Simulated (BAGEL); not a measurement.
# CuH2S2 (Cu(SH)2): UHF/6-31G(d) (density fitting with qzvpp-jkfit, spherical functions)

What is the vertical ionisation energy of CuH2S2 (Cu(SH)2) at UHF/6-31G* (density fitting with qzvpp-jkfit, spherical functions)? 

Program for the calculation: BAGEL 1.2.2.

6 further runs of the same task are left out: 5 that didn't finish, 1 set aside as unsound or not needed.

### Step 1. The system as given

CuH2S2 has 5 atoms, charge 0, and is taken as a doublet. As SMILES, `[SH][Cu][SH]`. The shape comes from GFN2-xTB, which is rough for such elements, and wasn't checked as a minimum. This is one conformer, not always the lowest.

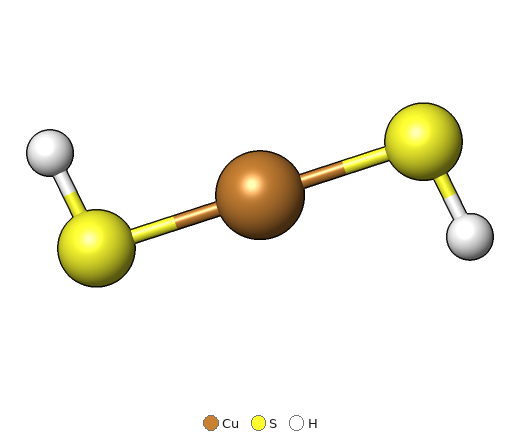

Viewed from a chosen angle; copper orange, sulfur yellow, hydrogen white.

### Step 2. The energy at UHF/6-31G(d) (density fitting with qzvpp-jkfit, spherical functions)

Contents of calc.json:

```json
{ "bagel" : [

{
  "title" : "molecule",
  "basis" : "6-31gs.json",
  "df_basis" : "qzvpp-jkfit",
  "angstrom" : true,
  "geometry" : [
    { "atom" : "Cu", "xyz" : [       0.002730,      -0.001310,       0.000490 ] },
    { "atom" : "S", "xyz" : [      -0.039620,       0.032140,       2.155150 ] },
    { "atom" : "H", "xyz" : [       1.176740,       0.516730,       2.354720 ] },
    { "atom" : "S", "xyz" : [       0.039990,      -0.034020,      -2.155650 ] },
    { "atom" : "H", "xyz" : [      -1.179840,      -0.513540,      -2.354710 ] }
  ]
},

{ "title" : "uhf", "nopen" : 1 },

{ "title" : "print", "file" : "orbitals.molden", "orbitals" : true }

]}
```

The basis set 6-31G* is read from a file made from the Basis Set Exchange's data (not shown).

The run is started by

```sh
$ BAGEL_NUM_THREADS=1 BAGEL calc.json > calc.out
```

Standard output:

```text
* using 1 threads per process

  ===============================================================
  ===============================================================

  *** Geometry ***

  { "atom" : "Cu", "xyz" : [      0.005159,     -0.002476,      0.000926 ] },
  { "atom" : "S", "xyz" : [     -0.074871,      0.060736,      4.072643 ] },
  { "atom" : "H", "xyz" : [      2.223716,      0.976478,      4.449776 ] },
  { "atom" : "S", "xyz" : [      0.075570,     -0.064288,     -4.073588 ] },
  { "atom" : "H", "xyz" : [     -2.229574,     -0.970450,     -4.449757 ] },

  Number of auxiliary basis functions:      556

  Since a DF basis is specified, we compute 2- and 3-index integrals:
    o Being stored without compression. Storage requirement is 0.024 GB

  Number of basis functions:       74
  Number of electrons      :       63

    * METHOD: MOLECULE                             0.28

  *** Open-shell HF ***

  === Nuclear Repulsion ===
   287.1189648443

      * DIIS with orbital gradients will be used.

  === UHF iteration (6-31gs.json) ===
      0      -2434.36185028          0.06455022           0.15
      1      -2432.94820377          0.13582983           0.15
      2      -2432.54701392          0.14457564           0.15
      3      -2434.81707341          0.00811300           0.15
      4      -2434.85059133          0.00560023           0.15
      5      -2434.87761834          0.00651487           0.15
      6      -2434.90084491          0.00275145           0.15
      7      -2434.90590531          0.00069402           0.15
      8      -2434.90601325          0.00051736           0.15
      9      -2434.90615021          0.00003126           0.15
     10      -2434.90616406          0.00001963           0.15
     11      -2434.90616885          0.00001143           0.15
     12      -2434.90617047          0.00001050           0.15
     13      -2434.90617163          0.00000996           0.15
     14      -2434.90617169          0.00000969           0.15
     15      -2434.90617219          0.00000866           0.15
     16      -2434.90617354          0.00000582           0.15
     17      -2434.90617431          0.00000280           0.15
     18      -2434.90617480          0.00000123           0.15
     19      -2434.90617487          0.00000056           0.15
     20      -2434.90617491          0.00000029           0.15
     21      -2434.90617491          0.00000007           0.15
     22      -2434.90617491          0.00000005           0.15
     23      -2434.90617492          0.00000003           0.15
     24      -2434.90617492          0.00000001           0.15
     25      -2434.90617492          0.00000001           0.15
    * SCF iteration converged.

    * S^2 (UHF) is 0.7515

    * Permanent dipole moment:
           (   -0.003317,    -0.001137,    -0.002930) a.u.

    * METHOD: UHF                                  4.16

    * METHOD: PRINT                                0.01

  ===============================================================
```

It took 4.8 s on 1 thread of Arm Neoverse V2, shared host; peak memory 0.12 GiB.

### Step 3. The singlet cation

Contents of input.json:

```json
{ "bagel": [

{
  "title": "molecule",
  "basis": "6-31gs.json",
  "df_basis": "qzvpp-jkfit",
  "angstrom": true,
  "geometry": [
    { "atom": "Cu", "xyz": [    0.002730,   -0.001310,    0.000490 ] },
    { "atom": "S", "xyz": [   -0.039620,    0.032140,    2.155150 ] },
    { "atom": "H", "xyz": [    1.176740,    0.516730,    2.354720 ] },
    { "atom": "S", "xyz": [    0.039990,   -0.034020,   -2.155650 ] },
    { "atom": "H", "xyz": [   -1.179840,   -0.513540,   -2.354710 ] }
  ]
},
{ "title": "hf", "charge": 1 },
{ "title": "print", "file": "orbitals.molden", "orbitals": true }

]}
```

The basis set 6-31G* is read from a file made from the Basis Set Exchange's data (not shown).

The run is started by

```sh
$ BAGEL_NUM_THREADS=1 BAGEL input.json > input.out
```

Standard output:

```text
* using 1 threads per process

  ===============================================================
  ===============================================================

  *** Geometry ***

  { "atom" : "Cu", "xyz" : [      0.005159,     -0.002476,      0.000926 ] },
  { "atom" : "S", "xyz" : [     -0.074871,      0.060736,      4.072643 ] },
  { "atom" : "H", "xyz" : [      2.223716,      0.976478,      4.449776 ] },
  { "atom" : "S", "xyz" : [      0.075570,     -0.064288,     -4.073588 ] },
  { "atom" : "H", "xyz" : [     -2.229574,     -0.970450,     -4.449757 ] },

  Number of auxiliary basis functions:      556

  Since a DF basis is specified, we compute 2- and 3-index integrals:
    o Being stored without compression. Storage requirement is 0.024 GB

  Number of basis functions:       74
  Number of electrons      :       63

    * METHOD: MOLECULE                             0.28

  *** RHF ***

  === Nuclear Repulsion ===
   287.1189648443

      * DIIS with orbital gradients will be used.

  === RHF iteration (6-31gs.json) ===
      0      -2433.96363134          0.03287086           0.08
      1      -2431.57474304          0.08505466           0.08
      2      -2434.40801223          0.00575178           0.08
      3      -2434.43008194          0.00140500           0.08
      4      -2434.43201118          0.00135162           0.08
      5      -2434.43308155          0.00110991           0.08
      6      -2434.43349814          0.00090141           0.08
      7      -2434.43440138          0.00029711           0.07
      8      -2434.43452685          0.00009056           0.07
      9      -2434.43453715          0.00001212           0.07
     10      -2434.43453735          0.00000324           0.07
     11      -2434.43453737          0.00000218           0.07
     12      -2434.43453738          0.00000134           0.07
     13      -2434.43453738          0.00000086           0.07
     14      -2434.43453738          0.00000069           0.07
     15      -2434.43453739          0.00000040           0.08
     16      -2434.43453739          0.00000012           0.08
     17      -2434.43453739          0.00000006           0.07
     18      -2434.43453739          0.00000005           0.08
     19      -2434.43453739          0.00000002           0.07
     20      -2434.43453739          0.00000002           0.08
     21      -2434.43453739          0.00000002           0.08
     22      -2434.43453739          0.00000001           0.08
     23      -2434.43453739          0.00000001           0.08
    * SCF iteration converged.

    * Permanent dipole moment:
           (   -0.000622,    -0.000511,    -0.000966) a.u.

    * METHOD: HF                                   1.99

    * METHOD: PRINT                                0.01

  ===============================================================
```

Run time: 2.5 s. Hardware: 1 thread of Arm Neoverse V2, shared host; peak memory 0.12 GiB.

### Step 4. Results

At UHF/6-31G* (density fitting with qzvpp-jkfit, spherical functions):

```
                                          quantity           value
                      doublet CuH2S2: total energy  -2434.90617 Eh
                     doublet CuH2S2: dipole moment          0.01 D
                              doublet CuH2S2: ⟨S²⟩           0.751
                      singlet cation: total energy  -2434.43454 Eh
                       singlet cation: HOMO energy       -14.61 eV
                       singlet cation: LUMO energy        -9.18 eV
                     singlet cation: HOMO–LUMO gap         5.43 eV
vertical ionisation energy (to the singlet cation)       12.834 eV
```

In words: Removing an electron at fixed nuclei costs 12.83 eV (1238 kJ/mol). Only the singlet of the ionised species was computed; a triplet could lie lower.
